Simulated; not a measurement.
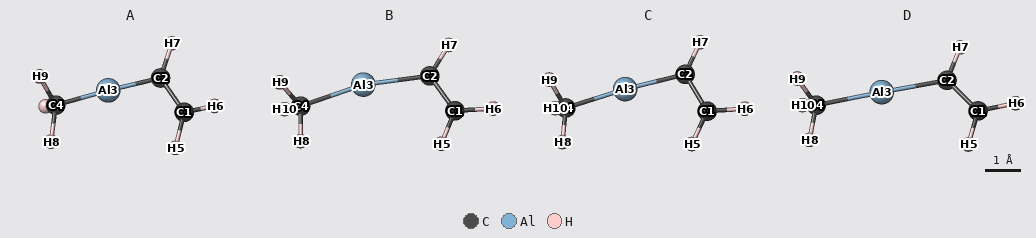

4 geometries from one relaxation of C3H6Al (charge +1), in shuffled order. Style: ball-and-stick. Shown at a tilt.



Theory: RKS PBE-D4/def2-SVP. Settings: force threshold 0.03 eV/Å; at most 250 steps.

Put them in the order of the run, from the start to the converged end.

A, C, B, D. They are steps 0, 2, 5, 9, at +555.6 kJ/mol, +56.0 kJ/mol, +3.61 kJ/mol relative to the last. The atom that moves furthest after the best rigid fit is H6 (0.70 Å). Largest moves by element: H 0.70 Å, C 0.49 Å, Al 0.11 Å. Near-neighbour distances that change, for instance: C2–Al3 1.545 → 1.909 Å, Al3–C4 1.567 → 1.919 Å, C1–H6 0.887 → 1.106 Å, C4–H8 1.176 → 1.112 Å. Bond angles that change, for instance: C1–C2–Al3 109.1° → 122.3°, C1–C2–H7 132.0° → 118.8°, C2–C1–H5 135.6° → 124.0°. The energy falls by 555.6 kJ/mol in 9 geometry steps. The largest force component goes from 11 to 0.019 eV/Å.

Timing: the run behind this (10 atoms in its input) took 16 s of wall time on 2 threads of Intel Xeon Platinum 8259CL. Launch command: `dft run in.yaml --threads 2 --pin off --events-out ev --progress --plain --max-ram 4352MiB`. The host was shared with other jobs. The program was a development build.
